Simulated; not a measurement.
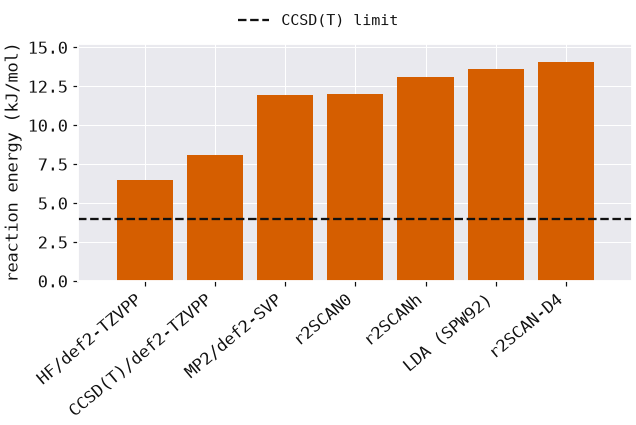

Electronic reaction energy of SiNH₅O₂ (N[SiH](O)O) + ScNH₃OF ([NH2][Sc]([OH])[F]) → SiNH₄OF (N[SiH](O)F) + ScNH₄O₂ ([NH2][Sc]([OH])[OH]) (SMILES in brackets) at several levels (functionals in def2-TZVPP unless a basis is named), isolated molecules at PBE0-D4 triple-zeta geometries, minima by their frequencies, no zero-point or thermal terms. The line is frozen-core CCSD(T) at the basis limit (MP2 extrapolated from triple and quadruple zeta, plus CCSD(T) less MP2 in a smaller set). No dispersion term is added to r2SCAN0 and r2SCANh. The distance of CCSD(T)/def2-TZVPP and MP2/def2-SVP to the limit includes basis error. The limit lies 4.1 kJ/mol from CCSD(T)/def2-TZVPP, so the line itself is uncertain by a part of that.

Question: What range do the values span, the line included?

Answer: From 4.0 kJ/mol (CCSD(T) limit) to 14.1 kJ/mol (r2SCAN-D4).

Question: What do zero-point energy and temperature add?

Answer: Zero-point change −2.6 kJ/mol; at 298.15 K and 1 bar the CCSD(T) limit plus thermal terms gives an enthalpy of reaction of 2.5 and a free energy of 2.4 kJ/mol (harmonic PBE0-D4 modes, ideal gas).

Known limits of this run: no scalar relativity up to krypton; outer-core shells are correlated without core-valence functions, which makes the correlated values less sure.
